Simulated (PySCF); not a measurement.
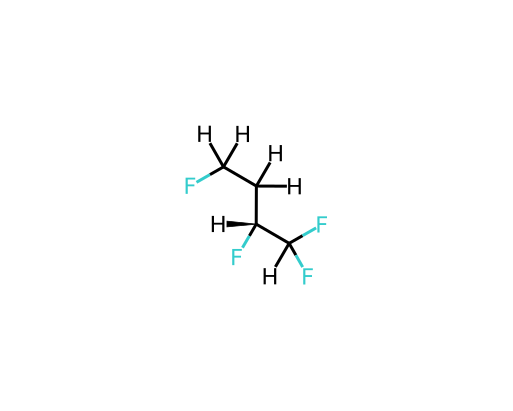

The picture comes from a calculation with PySCF.

Skeletal drawing of a molecule.

Q: Write the SMILES.

A: FCC[C@@H](F)C(F)F

Q: What is the molecular formula?

A: C4H6F4.

Q: An optimisation with GFN2-xTB gave a structure of which point group?

A: C1.

The B3LYP/pcJ-1 indirect spin-spin coupling run behind this (14 atoms in its input) took 2.4 min on one thread of Arm Neoverse N1, with a peak memory of 1 GiB. The host was shared with other jobs.
